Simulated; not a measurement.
Al₂H₅NO₄

Input file:

```
crystal:
  periodic: [false, false, false]
  atoms:
    - {symbol: Al, position_ang: [0.531183, 0.800006, 0.761685]}
    - {symbol: O, position_ang: [-0.369516, 1.981432, 1.630246]}
    - {symbol: O, position_ang: [2.065857, 0.502382, 1.481385]}
    - {symbol: N, position_ang: [0.293774, 0.589086, -1.083258]}
    - {symbol: Al, position_ang: [-0.604427, -0.898100, -0.991301]}
    - {symbol: O, position_ang: [-0.498113, -0.893493, 0.779358]}
    - {symbol: O, position_ang: [-1.413803, -2.156351, -1.766499]}
    - {symbol: H, position_ang: [-1.063384, 2.502347, 1.220307]}
    - {symbol: H, position_ang: [2.807094, 0.155178, 0.980396]}
    - {symbol: H, position_ang: [0.612175, 1.180137, -1.838820]}
    - {symbol: H, position_ang: [-0.786096, -1.429523, 1.522214]}
    - {symbol: H, position_ang: [-1.574735, -2.333101, -2.695703]}
basis:
  gaussian: {orbitals: def2-TZVP, initial_orbitals: start.molden}
hamiltonian: {xc: pbe0, dispersion: d4}
scf: {omitted_lower_state_checks: [starts]}
output: {orbitals: {seedname: orbitals}}
```

Launched as:

```sh
dft run in.yaml --threads 2 --pin off --events-out ev --progress --plain --max-ram 32768MiB --backend cpu
```

Geometry: B3LYP-D4/def2-SVP.

Computed with RKS PBE0-D4/def2-TZVP.

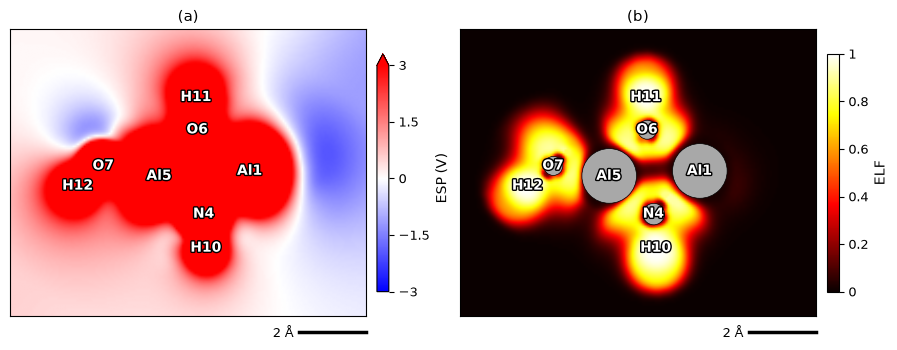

Figure 1. (a) molecular electrostatic potential; (b) ELF on the plane of atoms N4, Al5 and O6. Grey discs cover the atomic cores in the ELF map.

> Describe what can be read from this map.

Atoms in the plane: Al, N, O and H.
Al–O (1.68 Å): the ELF peaks at about 0.85 in the valence shell of O, 0.6 Å from its nucleus, and is about 0.40 at the midpoint.
Al–N (1.74 Å): the ELF peaks at about 0.85 in the valence shell of N, 0.7 Å from its nucleus, and is about 0.60 at the midpoint.
O–H (0.96 Å): the ELF climbs to about 1 towards the hydrogen, as it does in any bond to H; a covalent bond by its length.
Al–O (1.77 Å): the ELF peaks at about 0.90 in the valence shell of O, 0.7 Å from its nucleus, and is about 0.45 at the midpoint.
Al–N (1.87 Å): the ELF peaks at about 0.90 between the atoms; a shared but strongly polarised pair.
The ELF also peaks beside O7, away from the bonds: lone-pair regions.
In this plane, outside the dense part of the molecule, the potential is most negative (−2.0 V) near O2, which lies off the plane.

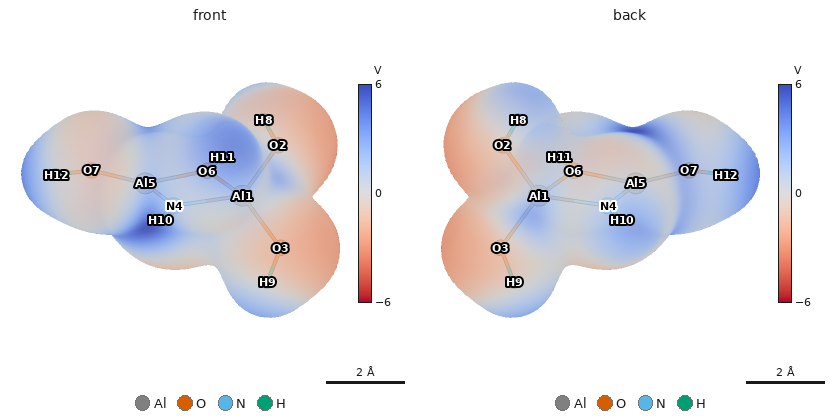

Figure 2. The electrostatic potential painted on the density surface at 0.004 e/bohr³, seen from the front and from behind; red is negative and blue positive.

> Where is the surface potential most negative and most positive?

The most negative region (about −2.7 V) lies over O2 and O3, the most positive (about +5.6 V) over Al5.

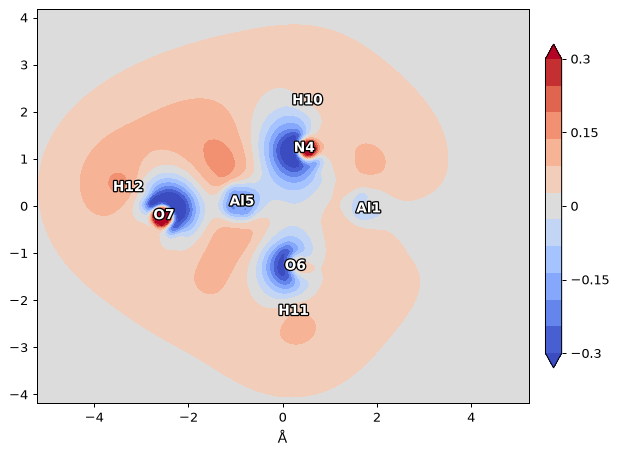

Figure 3. The LUMO on the plane of atoms Al1, N4 and H10 (values in Å⁻³ᐟ²; the overall sign is arbitrary).

> Where does this orbital lie, and at what energy?

It lies mainly on Al5 (about 50 %), O7 (about 10 %), N4 (about 10 %), H12 (about 10 %) and Al1 (about 5 %). Its energy is −1.05 eV.

Cost: the PBE0-D4/def2-TZVP single point behind this (12 atoms in its input) took 6 s on 2 threads of AMD EPYC 7R13. The host was shared, so the time is rough. The program was a development build.
